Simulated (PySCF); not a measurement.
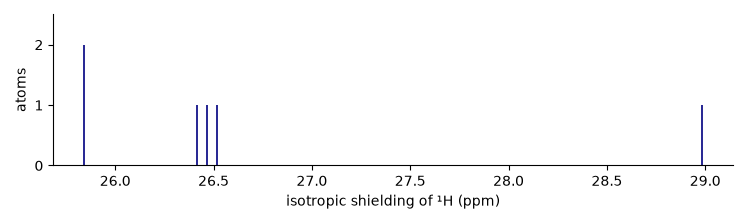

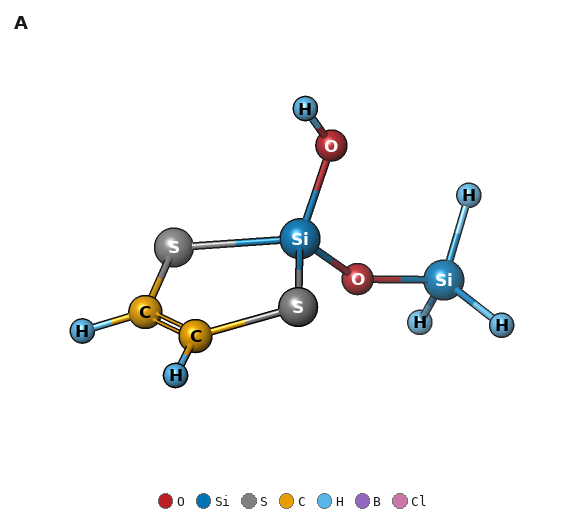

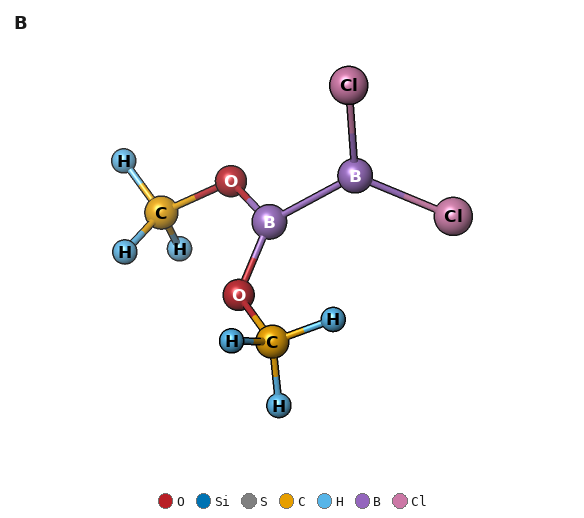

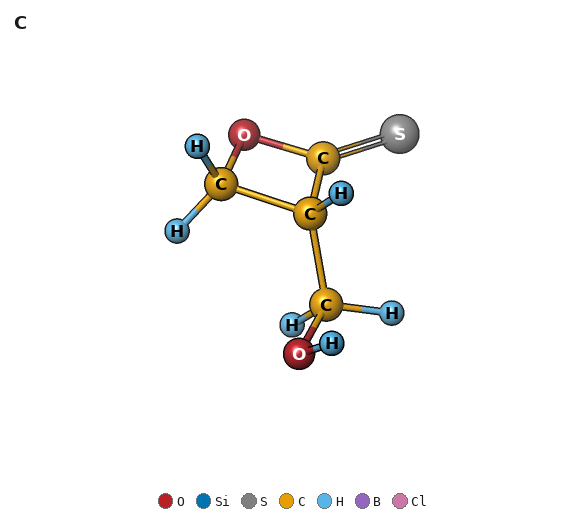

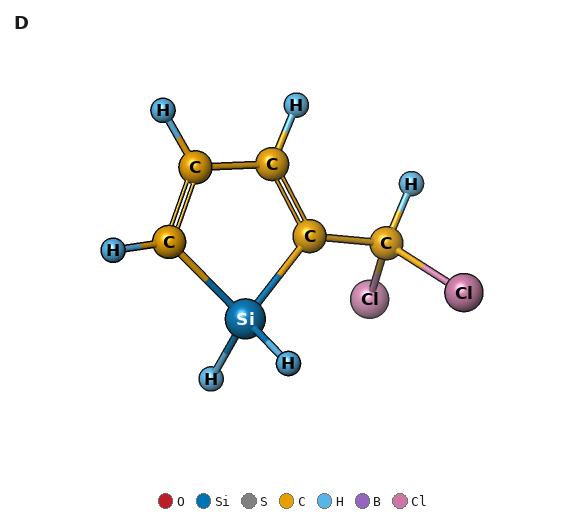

The sticks are computed shieldings of one of the molecules, for one fixed geometry (GFN2-xTB) with near-equal lines merged to their mean. Low shielding means a high chemical shift. Method: GIAO PBE0/pcSseg-1 NMR shielding, non-relativistic, gas phase (PySCF 2.14.0).

Match the spectrum to a structure.

Answer. A, `O[Si]1(O[SiH3])SC=CS1`. Its 6 H atoms give lines at 25.84 (2 atoms), 26.42, 26.46, 26.52, 28.98 ppm.

The geometry is semi-empirical. Around Si such bond lengths and angles can be off by a tenth of an ångström or more and by several degrees, and values that hang on the shape move with them.

Timing: 4 timed runs behind this (PBE0/pcSseg-1 NMR shielding; inputs of 13 to 14 atoms) took 20 to 35 s of wall time each, on one thread of various AMD EPYC and Intel Xeon processors. The hosts were shared with other jobs.
